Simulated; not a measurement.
# SiH5 (doublet): trial inputs and their diagnosis at distance H1–H2 along a hydrogen transfer = 0.983 Å

1 input is run for SiH5 (doublet) as typed; the log has to tell whether the result can be used and what must change.

The runs use an electronic-structure code, Gaussian basis; the settings change from run to run.

## (1) The system

The geometry derives from fragments relaxed apart (PBE0/def2-TZVP) and kept rigid, so it is no stationary point. A hydrogen atom is moved between rigid fragments.

6 atoms, charge 0, spin multiplicity 2.

Atoms are counted from 1 here; the program's logs count them from 0.

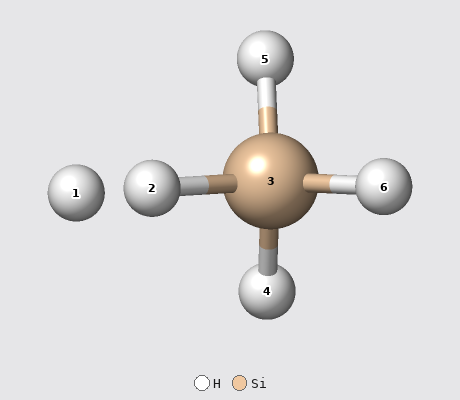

The geometry (hydrogen white, silicon light orange); atoms are numbered from 1 in the order of the file.

## (2) Try 1

File in.yaml:

```yaml
crystal:
  periodic: [false, false, false]
  atoms:
    - {symbol: H, position_ang: [-2.435750, 0.000000, -0.000002]}
    - {symbol: H, position_ang: [-1.452750, 0.000000, -0.000001]}
    - {symbol: Si, position_ang: [0.082250, 0.000000, 0.000000]}
    - {symbol: H, position_ang: [0.532224, -1.416253, 0.000001]}
    - {symbol: H, position_ang: [0.532224, 0.708126, -1.226511]}
    - {symbol: H, position_ang: [0.532223, 0.708127, 1.226511]}
basis:
  gaussian: {orbitals: def2-mTZVP}
magnetization: {spin_polarized: false, initial_magnetization: 1}
correlation: {method: fic_mrcisd_q, electrons: outside_noble_gas, active_space: {window: {electrons: 3, orbitals: 3}, places: [1, 2]}}
accuracy: high
```

Launch:

```
> dft run in.yaml --threads 1 --pin off --events-out ev --progress --plain --max-ram 2393MiB
```

The program printed:

```text
Error: invalid value for `correlation.active_space`: name one of window, places and ras
```

Run time: 0.03 s. Hardware: 1 thread of Arm Neoverse V1, shared host.

What is wrong: The run was refused. The active space is defined twice. Fix: keep one definition.

## (3) How the runs ended

```tsv
try	level	ended	cause	time
1	MRCISD+Q(3,3)/def2-mTZVP	refused	the active space is defined twice	0.03 s
```

1 refused.
